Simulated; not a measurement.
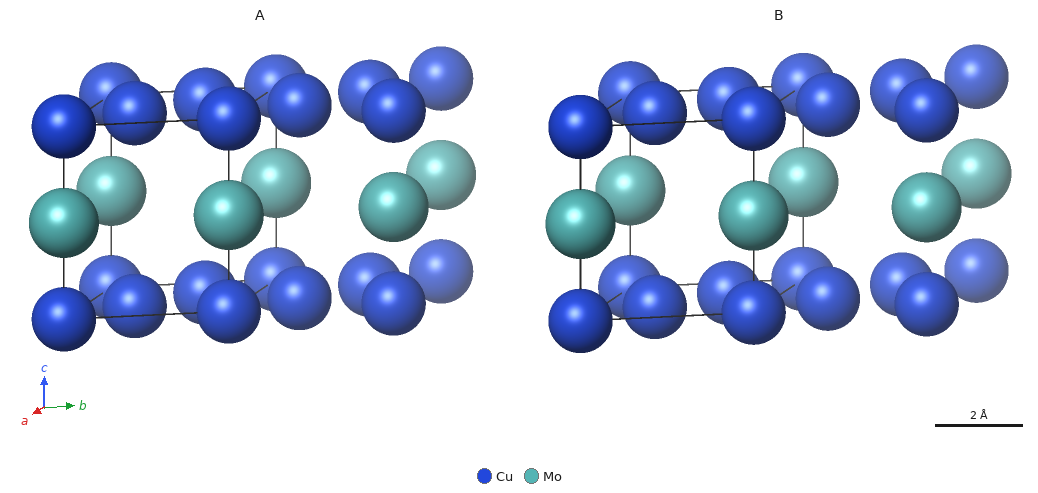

Two geometries of a crystal of Cu$_{3}$Mo (a generated structure, set up in P6/mmm) (coarse preliminary run), drawn at one scale. One is the start of a relaxation, the other its converged end. Style: spheres-only. Shown: the cell of the calculation, repeated 1 × 2 × 1 with one cell outlined, slightly off an axis.

All numbers below come from DFT PBE, scalar-relativistic, plane waves, PAW. (plane-wave cutoff 420 eV; k-point mesh 6 × 6 × 4; occupations gaussian; smearing width 0.1 eV; no spin polarisation; cell and atoms relaxed; force threshold 0.04 eV/Å; at most 70 steps)

**Which geometry has the lower energy?**

Structure B is the relaxed one. The energy falls by 83.2 meV per atom in 3 accepted moves (4 points after the start). All forces vanish by symmetry, so only the cell relaxes. Pressure: 14.43 GPa at the start and 0.04 GPa at the end. At 1 point the geometry stayed and the basis and grid were re-selected for the new cell (energy shift of 0.9 meV per atom at most each time). No atom moves by more than 0.005 Å relative to the cell. The volume changes by +10.8 %, with a = b 3.932 → 4.128 Å (+5.0 %), c 4.556 → 4.581 Å (+0.5 %). Among the contacts that change: Cu–Cu 2.270 → 2.384 Å, Cu–Mo 2.278 → 2.290 Å. The space group stays P6/mmm (No. 191).

Cost: the PBE cell relaxation behind this (4 atoms in its input) took 31 s on one thread of Arm Neoverse N1, with a peak memory of 0.37 GiB. Launch command: `dft run input.yaml --threads 1 --pin off --max-ram 2560MiB --backend cpu --events-out ev --progress --plain --runs-dir out`. The host was shared with other jobs. The program was a development build.
